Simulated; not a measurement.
# Molecular dynamics of GeHF3 (part 1 of 3)

The run: molecular dynamics of GeHF3. Method and program: RKS revPBE-D4/def2-SVP.

It belongs to a series of runs on one base structure; here: dynamics from the start. Figures and captions count atoms from 1; the log counts them from 0 in places.

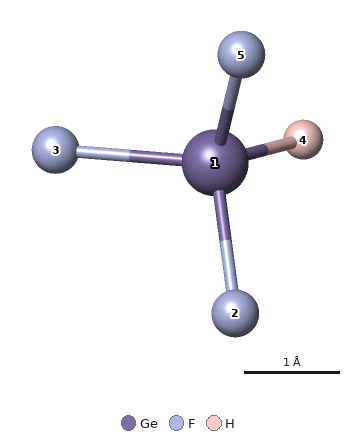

Figure 1. The starting structure (ball-and-stick view, seen at a tilt; atoms are numbered from 1 in the order of the input). Sticks mark near contacts. Bond lengths as drawn: F–Ge 1.74 Å and Ge–H 1.53 Å.

Input
```yaml
crystal:
  periodic: [false, false, false]
  atoms:
    - { symbol: Ge, position_ang: [-0.028708, 0.050299, -0.020209] }
    - { symbol: F, position_ang: [0.012382, -0.021236, 1.718168] }
    - { symbol: F, position_ang: [1.624085, -0.021301, -0.560468] }
    - { symbol: H, position_ang: [-0.75185, 1.302938, -0.531732] }
    - { symbol: F, position_ang: [-0.79301, -1.416801, -0.560758] }
basis:
  gaussian: { orbitals: def2-SVP }
hamiltonian:
  xc: revpbe
  dispersion: d4
md:
  timestep: 0.5
  n_steps: 250
  ensemble: nve
  temperature: 300.0
  initial_velocities: maxwell_boltzmann
  seed: 521870
```

Hardware: 2 threads of AMD EPYC (Zen 5), 32 GiB of memory available, shared host.

Launched with:
```bash
dft run input.yaml --threads 2 --pin off --max-ram 3072MiB --backend cpu --events-out ev --progress --plain --runs-dir out
```

Output
```
Engine: dft, x86_64-unknown-linux-gnu
Functional definition: revPBE
  parameter kappa = 1.245
  parameter beta = 0.06672455060314922
  exchange = pbe_x(kappa = kappa, mu = beta*pi^2/3)
  correlation = pbe_c(beta = beta)
853 factors; their error is unknown
mean field evaluation 1: about -64662.2910 eV, gradient 5.7e1 eV
mean field evaluation 2: about -64641.3023 eV, gradient 1.3e2 eV
mean field evaluation 4: about -64667.1548 eV, gradient 3.1e0 eV
mean field evaluation 8: about -64667.1733 eV, gradient 2.5e-2 eV
mean field evaluation 16: about -64667.1125 eV, gradient 3.4e-5 eV
mean field -64667.11254398 eV, -2376.4725530479 hartree, gradient 3.4e-5 eV, S^2 0.000000; 0 other end points of the search recorded, 0 dependent functions left out
the calculation of the forces begins
reference -64667.11257745 eV, -2376.4725542780 hartree; 30, 30 occupied and 49, 49 virtual orbitals, 853 factors
md step     0: t =     0.00 fs  T =   300.0 K  F+E_penalty+E_count = -64667.33337613 eV  E_kin = 0.116334 eV  conserved = -64667.21704213 eV  (25 SCF iters)
these checks for a lower state are left out or cut short: starts, cluster_reference, orbital_swaps, neighbouring_geometries, increment
853 factors; their error is unknown
mean field -64667.10978449 eV, -2376.4724516388 hartree, gradient 2.7e-5 eV, S^2 0.000000; 0 other end points of the search recorded, 0 dependent functions left out
the calculation of the forces begins
reference -64667.10981791 eV, -2376.4724528668 hartree; 30, 30 occupied and 49, 49 virtual orbitals, 853 factors
md step     1: t =     0.50 fs  T =   294.0 K  F+E_penalty+E_count = -64667.33104472 eV  E_kin = 0.114006 eV  conserved = -64667.21703897 eV  (25 SCF iters, 3 dispersion substeps)
[... from here on the SCF iterations and repeated set-up lines of each step are left out, up to the last step ...]
md step     2: t =     1.00 fs  T =   277.1 K  F+E_penalty+E_count = -64667.32445370 eV  E_kin = 0.107466 eV  conserved = -64667.21698740 eV  (25 SCF iters, 3 dispersion substeps)
md step     3: t =     1.50 fs  T =   251.7 K  F+E_penalty+E_count = -64667.31450006 eV  E_kin = 0.097610 eV  conserved = -64667.21688997 eV  (25 SCF iters, 3 dispersion substeps)
md step     4: t =     2.00 fs  T =   221.8 K  F+E_penalty+E_count = -64667.30278022 eV  E_kin = 0.086018 eV  conserved = -64667.21676256 eV  (26 SCF iters, 3 dispersion substeps)
md step     5: t =     2.50 fs  T =   192.6 K  F+E_penalty+E_count = -64667.29133281 eV  E_kin = 0.074700 eV  conserved = -64667.21663273 eV  (26 SCF iters, 3 dispersion substeps)
md step     6: t =     3.00 fs  T =   169.4 K  F+E_penalty+E_count = -64667.28221028 eV  E_kin = 0.065677 eV  conserved = -64667.21653325 eV  (26 SCF iters, 3 dispersion substeps)
md step     7: t =     3.50 fs  T =   156.0 K  F+E_penalty+E_count = -64667.27697986 eV  E_kin = 0.060489 eV  conserved = -64667.21649083 eV  (26 SCF iters, 3 dispersion substeps)
md step     8: t =     4.00 fs  T =   154.2 K  F+E_penalty+E_count = -64667.27631289 eV  E_kin = 0.059796 eV  conserved = -64667.21651651 eV  (26 SCF iters, 3 dispersion substeps)
md step     9: t =     4.50 fs  T =   163.0 K  F+E_penalty+E_count = -64667.27980992 eV  E_kin = 0.063208 eV  conserved = -64667.21660202 eV  (26 SCF iters, 3 dispersion substeps)
md step    10: t =     5.00 fs  T =   179.0 K  F+E_penalty+E_count = -64667.28612697 eV  E_kin = 0.069404 eV  conserved = -64667.21672314 eV  (27 SCF iters, 3 dispersion substeps)
md step    11: t =     5.50 fs  T =   197.3 K  F+E_penalty+E_count = -64667.29335247 eV  E_kin = 0.076505 eV  conserved = -64667.21684734 eV  (26 SCF iters, 3 dispersion substeps)
md step    12: t =     6.00 fs  T =   212.9 K  F+E_penalty+E_count = -64667.29950085 eV  E_kin = 0.082555 eV  conserved = -64667.21694565 eV  (26 SCF iters, 3 dispersion substeps)
md step    13: t =     6.50 fs  T =   221.7 K  F+E_penalty+E_count = -64667.30295915 eV  E_kin = 0.085958 eV  conserved = -64667.21700109 eV  (25 SCF iters, 3 dispersion substeps)
md step    14: t =     7.00 fs  T =   221.2 K  F+E_penalty+E_count = -64667.30277090 eV  E_kin = 0.085762 eV  conserved = -64667.21700850 eV  (26 SCF iters, 3 dispersion substeps)
md step    15: t =     7.50 fs  T =   210.8 K  F+E_penalty+E_count = -64667.29872789 eV  E_kin = 0.081754 eV  conserved = -64667.21697340 eV  (26 SCF iters, 3 dispersion substeps)
md step    16: t =     8.00 fs  T =   191.8 K  F+E_penalty+E_count = -64667.29129594 eV  E_kin = 0.074388 eV  conserved = -64667.21690783 eV  (26 SCF iters, 3 dispersion substeps)
md step    17: t =     8.50 fs  T =   166.6 K  F+E_penalty+E_count = -64667.28143808 eV  E_kin = 0.064613 eV  conserved = -64667.21682550 eV  (26 SCF iters, 3 dispersion substeps)
md step    18: t =     9.00 fs  T =   138.4 K  F+E_penalty+E_count = -64667.27040138 eV  E_kin = 0.053662 eV  conserved = -64667.21673950 eV  (26 SCF iters, 3 dispersion substeps)
md step    19: t =     9.50 fs  T =   110.5 K  F+E_penalty+E_count = -64667.25951219 eV  E_kin = 0.042852 eV  conserved = -64667.21666023 eV  (25 SCF iters, 3 dispersion substeps)
md step    20: t =    10.00 fs  T =    86.2 K  F+E_penalty+E_count = -64667.25000719 eV  E_kin = 0.033412 eV  conserved = -64667.21659545 eV  (26 SCF iters, 3 dispersion substeps)
md step    21: t =    10.50 fs  T =    68.0 K  F+E_penalty+E_count = -64667.24290833 eV  E_kin = 0.026357 eV  conserved = -64667.21655148 eV  (23 SCF iters, 3 dispersion substeps)
md step    22: t =    11.00 fs  T =    57.8 K  F+E_penalty+E_count = -64667.23893231 eV  E_kin = 0.022404 eV  conserved = -64667.21652831 eV  (19 SCF iters, 3 dispersion substeps)
md step    23: t =    11.50 fs  T =    56.5 K  F+E_penalty+E_count = -64667.23844823 eV  E_kin = 0.021919 eV  conserved = -64667.21652883 eV  (19 SCF iters, 3 dispersion substeps)
md step    24: t =    12.00 fs  T =    64.2 K  F+E_penalty+E_count = -64667.24144792 eV  E_kin = 0.024895 eV  conserved = -64667.21655303 eV  (20 SCF iters, 3 dispersion substeps)
md step    25: t =    12.50 fs  T =    79.8 K  F+E_penalty+E_count = -64667.24754645 eV  E_kin = 0.030949 eV  conserved = -64667.21659793 eV  (23 SCF iters, 3 dispersion substeps)
md step    26: t =    13.00 fs  T =   101.5 K  F+E_penalty+E_count = -64667.25601283 eV  E_kin = 0.039349 eV  conserved = -64667.21666349 eV  (26 SCF iters, 3 dispersion substeps)
md step    27: t =    13.50 fs  T =   126.5 K  F+E_penalty+E_count = -64667.26581364 eV  E_kin = 0.049070 eV  conserved = -64667.21674326 eV  (26 SCF iters, 3 dispersion substeps)
md step    28: t =    14.00 fs  T =   151.8 K  F+E_penalty+E_count = -64667.27570546 eV  E_kin = 0.058876 eV  conserved = -64667.21682937 eV  (27 SCF iters, 3 dispersion substeps)
md step    29: t =    14.50 fs  T =   173.9 K  F+E_penalty+E_count = -64667.28436209 eV  E_kin = 0.067451 eV  conserved = -64667.21691124 eV  (27 SCF iters, 3 dispersion substeps)
md step    30: t =    15.00 fs  T =   189.7 K  F+E_penalty+E_count = -64667.29054586 eV  E_kin = 0.073570 eV  conserved = -64667.21697565 eV  (27 SCF iters, 3 dispersion substeps)
md step    31: t =    15.50 fs  T =   196.8 K  F+E_penalty+E_count = -64667.29331440 eV  E_kin = 0.076306 eV  conserved = -64667.21700884 eV  (27 SCF iters, 3 dispersion substeps)
md step    32: t =    16.00 fs  T =   194.0 K  F+E_penalty+E_count = -64667.29223419 eV  E_kin = 0.075235 eV  conserved = -64667.21699893 eV  (26 SCF iters, 3 dispersion substeps)
md step    33: t =    16.50 fs  T =   182.1 K  F+E_penalty+E_count = -64667.28755511 eV  E_kin = 0.070614 eV  conserved = -64667.21694068 eV  (26 SCF iters, 3 dispersion substeps)
md step    34: t =    17.00 fs  T =   163.6 K  F+E_penalty+E_count = -64667.28027897 eV  E_kin = 0.063439 eV  conserved = -64667.21683986 eV  (26 SCF iters, 3 dispersion substeps)
md step    35: t =    17.50 fs  T =   142.7 K  F+E_penalty+E_count = -64667.27205836 eV  E_kin = 0.055344 eV  conserved = -64667.21671410 eV  (26 SCF iters, 3 dispersion substeps)
md step    36: t =    18.00 fs  T =   124.6 K  F+E_penalty+E_count = -64667.26490249 eV  E_kin = 0.048309 eV  conserved = -64667.21659305 eV  (27 SCF iters, 3 dispersion substeps)
md step    37: t =    18.50 fs  T =   114.0 K  F+E_penalty+E_count = -64667.26072197 eV  E_kin = 0.044213 eV  conserved = -64667.21650929 eV  (27 SCF iters, 3 dispersion substeps)
md step    38: t =    19.00 fs  T =   114.4 K  F+E_penalty+E_count = -64667.26083323 eV  E_kin = 0.044347 eV  conserved = -64667.21648617 eV  (27 SCF iters, 3 dispersion substeps)
md step    39: t =    19.50 fs  T =   126.5 K  F+E_penalty+E_count = -64667.26559019 eV  E_kin = 0.049058 eV  conserved = -64667.21653242 eV  (26 SCF iters, 3 dispersion substeps)
md step    40: t =    20.00 fs  T =   148.6 K  F+E_penalty+E_count = -64667.27426675 eV  E_kin = 0.057632 eV  conserved = -64667.21663469 eV  (27 SCF iters, 3 dispersion substeps)
md step    41: t =    20.50 fs  T =   176.6 K  F+E_penalty+E_count = -64667.28525116 eV  E_kin = 0.068485 eV  conserved = -64667.21676600 eV  (26 SCF iters, 3 dispersion substeps)
md step    42: t =    21.00 fs  T =   205.2 K  F+E_penalty+E_count = -64667.29646553 eV  E_kin = 0.079572 eV  conserved = -64667.21689338 eV  (26 SCF iters, 3 dispersion substeps)
md step    43: t =    21.50 fs  T =   229.2 K  F+E_penalty+E_count = -64667.30586916 eV  E_kin = 0.088880 eV  conserved = -64667.21698961 eV  (27 SCF iters, 3 dispersion substeps)
md step    44: t =    22.00 fs  T =   244.6 K  F+E_penalty+E_count = -64667.31188323 eV  E_kin = 0.094844 eV  conserved = -64667.21703916 eV  (25 SCF iters, 3 dispersion substeps)
md step    45: t =    22.50 fs  T =   249.1 K  F+E_penalty+E_count = -64667.31364078 eV  E_kin = 0.096601 eV  conserved = -64667.21704000 eV  (25 SCF iters, 3 dispersion substeps)
md step    46: t =    23.00 fs  T =   242.5 K  F+E_penalty+E_count = -64667.31103830 eV  E_kin = 0.094039 eV  conserved = -64667.21699931 eV  (26 SCF iters, 3 dispersion substeps)
md step    47: t =    23.50 fs  T =   226.2 K  F+E_penalty+E_count = -64667.30463419 eV  E_kin = 0.087704 eV  conserved = -64667.21692997 eV  (26 SCF iters, 3 dispersion substeps)
md step    48: t =    24.00 fs  T =   202.7 K  F+E_penalty+E_count = -64667.29545673 eV  E_kin = 0.078611 eV  conserved = -64667.21684592 eV  (26 SCF iters, 3 dispersion substeps)
md step    49: t =    24.50 fs  T =   175.4 K  F+E_penalty+E_count = -64667.28478695 eV  E_kin = 0.068027 eV  conserved = -64667.21675988 eV  (27 SCF iters, 3 dispersion substeps)
md step    50: t =    25.00 fs  T =   147.7 K  F+E_penalty+E_count = -64667.27395716 eV  E_kin = 0.057276 eV  conserved = -64667.21668129 eV  (26 SCF iters, 3 dispersion substeps)
md step    51: t =    25.50 fs  T =   122.7 K  F+E_penalty+E_count = -64667.26419257 eV  E_kin = 0.047573 eV  conserved = -64667.21661990 eV  (27 SCF iters, 3 dispersion substeps)
md step    52: t =    26.00 fs  T =   102.9 K  F+E_penalty+E_count = -64667.25648400 eV  E_kin = 0.039907 eV  conserved = -64667.21657657 eV  (27 SCF iters, 3 dispersion substeps)
md step    53: t =    26.50 fs  T =    90.2 K  F+E_penalty+E_count = -64667.25152128 eV  E_kin = 0.034966 eV  conserved = -64667.21655542 eV  (26 SCF iters, 3 dispersion substeps)
md step    54: t =    27.00 fs  T =    85.3 K  F+E_penalty+E_count = -64667.24964108 eV  E_kin = 0.033084 eV  conserved = -64667.21655750 eV  (25 SCF iters, 3 dispersion substeps)
md step    55: t =    27.50 fs  T =    88.3 K  F+E_penalty+E_count = -64667.25080959 eV  E_kin = 0.034227 eV  conserved = -64667.21658261 eV  (26 SCF iters, 3 dispersion substeps)
md step    56: t =    28.00 fs  T =    98.0 K  F+E_penalty+E_count = -64667.25462483 eV  E_kin = 0.037997 eV  conserved = -64667.21662782 eV  (26 SCF iters, 3 dispersion substeps)
md step    57: t =    28.50 fs  T =   112.6 K  F+E_penalty+E_count = -64667.26034951 eV  E_kin = 0.043657 eV  conserved = -64667.21669283 eV  (26 SCF iters, 3 dispersion substeps)
md step    58: t =    29.00 fs  T =   129.4 K  F+E_penalty+E_count = -64667.26695793 eV  E_kin = 0.050187 eV  conserved = -64667.21677108 eV  (26 SCF iters, 3 dispersion substeps)
md step    59: t =    29.50 fs  T =   145.4 K  F+E_penalty+E_count = -64667.27323087 eV  E_kin = 0.056376 eV  conserved = -64667.21685441 eV  (26 SCF iters, 3 dispersion substeps)
md step    60: t =    30.00 fs  T =   157.2 K  F+E_penalty+E_count = -64667.27788640 eV  E_kin = 0.060954 eV  conserved = -64667.21693208 eV  (26 SCF iters, 3 dispersion substeps)
md step    61: t =    30.50 fs  T =   161.9 K  F+E_penalty+E_count = -64667.27975423 eV  E_kin = 0.062764 eV  conserved = -64667.21699073 eV  (27 SCF iters, 3 dispersion substeps)
md step    62: t =    31.00 fs  T =   157.2 K  F+E_penalty+E_count = -64667.27798488 eV  E_kin = 0.060968 eV  conserved = -64667.21701668 eV  (26 SCF iters, 3 dispersion substeps)
md step    63: t =    31.50 fs  T =   142.5 K  F+E_penalty+E_count = -64667.27226285 eV  E_kin = 0.055265 eV  conserved = -64667.21699820 eV  (26 SCF iters, 3 dispersion substeps)
md step    64: t =    32.00 fs  T =   118.7 K  F+E_penalty+E_count = -64667.26297695 eV  E_kin = 0.046046 eV  conserved = -64667.21693050 eV  (26 SCF iters, 3 dispersion substeps)
md step    65: t =    32.50 fs  T =    88.9 K  F+E_penalty+E_count = -64667.25127940 eV  E_kin = 0.034459 eV  conserved = -64667.21682014 eV  (26 SCF iters, 3 dispersion substeps)
md step    66: t =    33.00 fs  T =    57.5 K  F+E_penalty+E_count = -64667.23897093 eV  E_kin = 0.022284 eV  conserved = -64667.21668655 eV  (26 SCF iters, 3 dispersion substeps)
md step    67: t =    33.50 fs  T =    30.0 K  F+E_penalty+E_count = -64667.22818786 eV  E_kin = 0.011628 eV  conserved = -64667.21655983 eV  (27 SCF iters, 3 dispersion substeps)
md step    68: t =    34.00 fs  T =    11.5 K  F+E_penalty+E_count = -64667.22093482 eV  E_kin = 0.004462 eV  conserved = -64667.21647288 eV  (20 SCF iters, 3 dispersion substeps)
md step    69: t =    34.50 fs  T =     5.5 K  F+E_penalty+E_count = -64667.21858367 eV  E_kin = 0.002135 eV  conserved = -64667.21644910 eV  (19 SCF iters, 3 dispersion substeps)
md step    70: t =    35.00 fs  T =    12.9 K  F+E_penalty+E_count = -64667.22150802 eV  E_kin = 0.005013 eV  conserved = -64667.21649544 eV  (20 SCF iters, 3 dispersion substeps)
md step    71: t =    35.50 fs  T =    31.9 K  F+E_penalty+E_count = -64667.22898107 eV  E_kin = 0.012383 eV  conserved = -64667.21659803 eV  (27 SCF iters, 3 dispersion substeps)
md step    72: t =    36.00 fs  T =    58.4 K  F+E_penalty+E_count = -64667.23938251 eV  E_kin = 0.022653 eV  conserved = -64667.21672926 eV  (26 SCF iters, 3 dispersion substeps)
md step    73: t =    36.50 fs  T =    87.1 K  F+E_penalty+E_count = -64667.25062847 eV  E_kin = 0.033772 eV  conserved = -64667.21685605 eV  (27 SCF iters, 3 dispersion substeps)
md step    74: t =    37.00 fs  T =   112.8 K  F+E_penalty+E_count = -64667.26067726 eV  E_kin = 0.043726 eV  conserved = -64667.21695147 eV  (27 SCF iters, 3 dispersion substeps)
md step    75: t =    37.50 fs  T =   131.4 K  F+E_penalty+E_count = -64667.26795057 eV  E_kin = 0.050950 eV  conserved = -64667.21700082 eV  (27 SCF iters, 3 dispersion substeps)
md step    76: t =    38.00 fs  T =   140.7 K  F+E_penalty+E_count = -64667.27157548 eV  E_kin = 0.054573 eV  conserved = -64667.21700215 eV  (27 SCF iters, 3 dispersion substeps)
md step    77: t =    38.50 fs  T =   140.5 K  F+E_penalty+E_count = -64667.27143112 eV  E_kin = 0.054468 eV  conserved = -64667.21696292 eV  (27 SCF iters, 3 dispersion substeps)
md step    78: t =    39.00 fs  T =   131.9 K  F+E_penalty+E_count = -64667.26804360 eV  E_kin = 0.051147 eV  conserved = -64667.21689621 eV  (27 SCF iters, 3 dispersion substeps)
md step    79: t =    39.50 fs  T =   117.5 K  F+E_penalty+E_count = -64667.26239370 eV  E_kin = 0.045578 eV  conserved = -64667.21681566 eV  (26 SCF iters, 3 dispersion substeps)
md step    80: t =    40.00 fs  T =   100.5 K  F+E_penalty+E_count = -64667.25570252 eV  E_kin = 0.038969 eV  conserved = -64667.21673374 eV  (26 SCF iters, 3 dispersion substeps)
md step    81: t =    40.50 fs  T =    84.0 K  F+E_penalty+E_count = -64667.24923408 eV  E_kin = 0.032574 eV  conserved = -64667.21666024 eV  (27 SCF iters, 3 dispersion substeps)
md step    82: t =    41.00 fs  T =    71.0 K  F+E_penalty+E_count = -64667.24413832 eV  E_kin = 0.027535 eV  conserved = -64667.21660362 eV  (27 SCF iters, 3 dispersion substeps)
md step    83: t =    41.50 fs  T =    63.9 K  F+E_penalty+E_count = -64667.24133007 eV  E_kin = 0.024765 eV  conserved = -64667.21656507 eV  (26 SCF iters, 3 dispersion substeps)
md step    84: t =    42.00 fs  T =    64.1 K  F+E_penalty+E_count = -64667.24142276 eV  E_kin = 0.024874 eV  conserved = -64667.21654867 eV  (23 SCF iters, 3 dispersion substeps)
md step    85: t =    42.50 fs  T =    72.5 K  F+E_penalty+E_count = -64667.24467809 eV  E_kin = 0.028123 eV  conserved = -64667.21655536 eV  (23 SCF iters, 3 dispersion substeps)
md step    86: t =    43.00 fs  T =    88.7 K  F+E_penalty+E_count = -64667.25098992 eV  E_kin = 0.034405 eV  conserved = -64667.21658488 eV  (27 SCF iters, 3 dispersion substeps)
md step    87: t =    43.50 fs  T =   111.5 K  F+E_penalty+E_count = -64667.25988739 eV  E_kin = 0.043253 eV  conserved = -64667.21663422 eV  (26 SCF iters, 3 dispersion substeps)
md step    88: t =    44.00 fs  T =   138.9 K  F+E_penalty+E_count = -64667.27056951 eV  E_kin = 0.053866 eV  conserved = -64667.21670352 eV  (26 SCF iters, 3 dispersion substeps)
md step    89: t =    44.50 fs  T =   168.0 K  F+E_penalty+E_count = -64667.28195125 eV  E_kin = 0.065166 eV  conserved = -64667.21678498 eV  (27 SCF iters, 3 dispersion substeps)
md step    90: t =    45.00 fs  T =   195.7 K  F+E_penalty+E_count = -64667.29276352 eV  E_kin = 0.075893 eV  conserved = -64667.21687087 eV  (26 SCF iters, 3 dispersion substeps)
md step    91: t =    45.50 fs  T =   218.5 K  F+E_penalty+E_count = -64667.30168367 eV  E_kin = 0.084733 eV  conserved = -64667.21695020 eV  (26 SCF iters, 3 dispersion substeps)
md step    92: t =    46.00 fs  T =   233.4 K  F+E_penalty+E_count = -64667.30751239 eV  E_kin = 0.090502 eV  conserved = -64667.21701001 eV  (26 SCF iters, 3 dispersion substeps)
md step    93: t =    46.50 fs  T =   238.1 K  F+E_penalty+E_count = -64667.30938092 eV  E_kin = 0.092345 eV  conserved = -64667.21703622 eV  (26 SCF iters, 3 dispersion substeps)
md step    94: t =    47.00 fs  T =   231.9 K  F+E_penalty+E_count = -64667.30696261 eV  E_kin = 0.089945 eV  conserved = -64667.21701798 eV  (27 SCF iters, 3 dispersion substeps)
md step    95: t =    47.50 fs  T =   215.8 K  F+E_penalty+E_count = -64667.30063416 eV  E_kin = 0.083683 eV  conserved = -64667.21695112 eV  (27 SCF iters, 3 dispersion substeps)
md step    96: t =    48.00 fs  T =   192.6 K  F+E_penalty+E_count = -64667.29152414 eV  E_kin = 0.074681 eV  conserved = -64667.21684286 eV  (26 SCF iters, 3 dispersion substeps)
md step    97: t =    48.50 fs  T =   166.8 K  F+E_penalty+E_count = -64667.28138674 eV  E_kin = 0.064673 eV  conserved = -64667.21671344 eV  (26 SCF iters, 3 dispersion substeps)
md step    98: t =    49.00 fs  T =   143.6 K  F+E_penalty+E_count = -64667.27228134 eV  E_kin = 0.055688 eV  conserved = -64667.21659286 eV  (27 SCF iters, 3 dispersion substeps)
md step    99: t =    49.50 fs  T =   127.9 K  F+E_penalty+E_count = -64667.26610864 eV  E_kin = 0.049596 eV  conserved = -64667.21651286 eV  (27 SCF iters, 3 dispersion substeps)
md step   100: t =    50.00 fs  T =   122.8 K  F+E_penalty+E_count = -64667.26412690 eV  E_kin = 0.047632 eV  conserved = -64667.21649521 eV  (25 SCF iters, 3 dispersion substeps)
```

Cost: the revPBE-D4/def2-SVP dynamics run behind this (5 atoms in its input) took 78 s (wall time) on 2 threads of AMD EPYC 9R45 (Zen 5). The machine was shared, so the time is rough. The program was a development build.
